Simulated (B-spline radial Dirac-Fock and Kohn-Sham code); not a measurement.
Tennessine (Z = 117). Method: a Dirac–Hartree–Slater potential of the neutral atom, no hole, surface-current nucleus (computed with a B-spline radial atomic code).

What should this plot look like? Total internal conversion coefficients against transition energy, at the marked points and joined by straight lines (also across edges). The total sums all shells and leaves out internal pair formation.

E2 goes from 795000 at 11.6 keV to 0.0138 at 2070 keV; M1 goes from 3480 at 11.6 keV to 0.0440 at 2070 keV.

The computed plot:

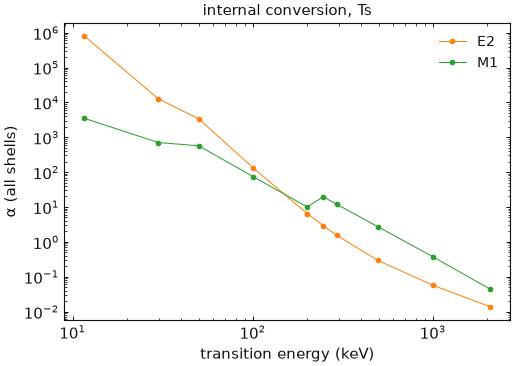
